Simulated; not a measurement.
The calculation's input:

```
crystal:
  lattice:
    - [5.9690728157, 0.0, -0.0146596661]
    - [0.0, 3.5152589018, 0.0]
    - [-1.9008055946, 0.0, 5.7029541159]
  atoms:
    - { symbol: Pd, position: [0.5, 0.0, 0.5] }
    - { symbol: Rh, position: [0.0, 0.0, 0.0] }
    - { symbol: Rh, position: [0.5, 0.5, 0.0] }
    - { symbol: S, position: [0.7548546281, 0.5, 0.7719168781] }
    - { symbol: S, position: [0.2713769102, 0.0, 0.7768023873] }
    - { symbol: S, position: [0.2451453719, 0.5, 0.2280831219] }
    - { symbol: S, position: [0.7286230898, 0.0, 0.2231976127] }
kpoints:
  mp_grid: { grid: [6, 8, 6] }
  band_path:
    path:
      - [0.0, 0.0, 0.0]
      - [0.0, 0.5, 0.0]
      - [0.0, 0.5, 0.5]
      - [0.0, 0.0, 0.5]
      - [-0.5, 0.0, 0.5]
      - [-0.5, 0.5, 0.5]
      - [-0.5, 0.5, 0.0]
      - [-0.5, 0.0, 0.0]
    npoints: 1
hamiltonian:
  xc: r2scan
  dispersion: rvv10
scf:
  occupations: { method: fermi_dirac, width: 0.03 }
  n_extra_bands: 5
output:
  forces: true
  stress: true
  eigenvalues: true
  write_density: true
  write_potential: true
  elf: true
  volumetric_format: npy
```

Launched as:

```sh
dft run input.yaml --threads 4 --pin off --max-ram 4608MiB --backend cpu --events-out ev --progress --plain --runs-dir out
```

Below, planes, directions and counts refer to the conventional cell (a = 5.97 Å, b = 3.52 Å, c = 6.01 Å, α = 90.00°, β = 108.57°, γ = 90.00°).

Space group P2/m; a cell that goes back to a database of computed crystals (as listed there, or changed since), not necessarily the ambient phase; started from the CaY2Te4-10 prototype, which need not be the ambient phase; computed without spin polarisation.

All numbers below come from DFT, r2SCAN+rVV10, plane waves, PAW.

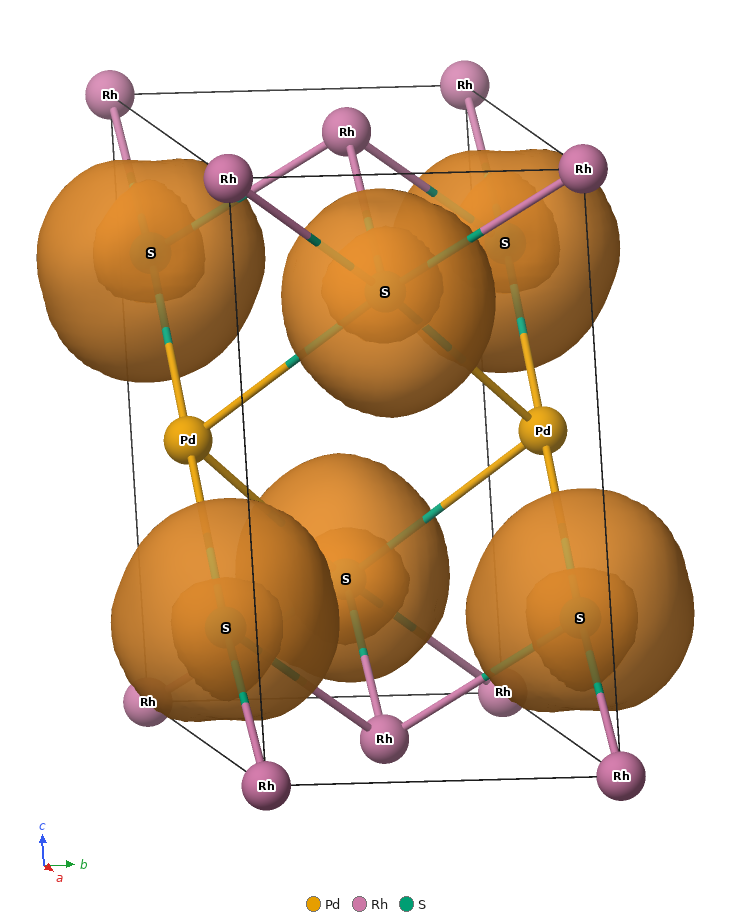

PdRh$_{2}$S$_{4}$. Isosurface of the ELF at 0.7 (orange), seen slightly off an axis. Core shells and regions of very low density are left out. Sticks mark near contacts.

What do the ELF domains correspond to?

Answer. At this value the surface marks out four regions wrapped around S (the valence shell of each), counted in one cell of 7 atoms. Regions shared between cells count once. Along the contacts the grid gives the following. Rh–S (2.35 Å): the ELF peaks at about 0.90 in the valence shell of S, 0.8 Å from its nucleus, and is about 0.45 at the midpoint. Pd–S (2.47 Å): the ELF peaks at about 0.85 in the valence shell of S, 0.8 Å from its nucleus, and is about 0.30 at the midpoint.

Run time: the r2SCAN+rVV10 single point behind this (7 atoms in its input) took 28 s on 4 threads of Arm Neoverse V2, with a peak memory of 1.1 GiB. The host was shared, and the program was a development build.
